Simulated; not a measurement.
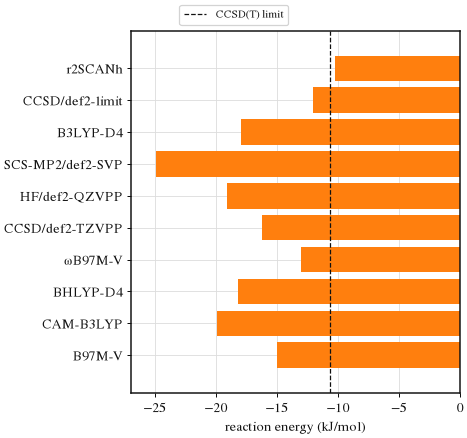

Electronic reaction energy of AlHSeF₂ ([F][Al]([F])[SeH]) + C₂H₆O (CCO) → C₂H₅AlF₂O (CC[O][Al]([F])[F]) + H₂Se ([SeH2]) (SMILES in brackets) at several levels (functionals in def2-TZVPP unless a basis is named), isolated molecules at PBE0-D4 triple-zeta geometries, minima by their frequencies, no zero-point or thermal terms. The line is frozen-core CCSD(T) at the basis limit (MP2 extrapolated from triple and quadruple zeta, plus CCSD(T) less MP2 in a smaller set). No dispersion term is added to r2SCANh and CAM-B3LYP. The distance of SCS-MP2/def2-SVP and CCSD/def2-TZVPP to the limit includes basis error. The limit lies 4.1 kJ/mol from CCSD(T)/def2-TZVPP, so the line itself is uncertain by a part of that.

What do zero-point energy and temperature add?

Zero-point change −10.8 kJ/mol; at 298.15 K and 1 bar the CCSD(T) limit plus thermal terms gives an enthalpy of reaction of −19.3 and a free energy of −19.2 kJ/mol (harmonic PBE0-D4 modes, ideal gas).

What range do the values span, the line included?

From −24.9 kJ/mol (SCS-MP2/def2-SVP) to −10.2 kJ/mol (r2SCANh).

Note: no scalar relativity up to krypton; outer-core shells are correlated without core-valence functions, which makes the correlated values less sure; one conformer of each flexible molecule.
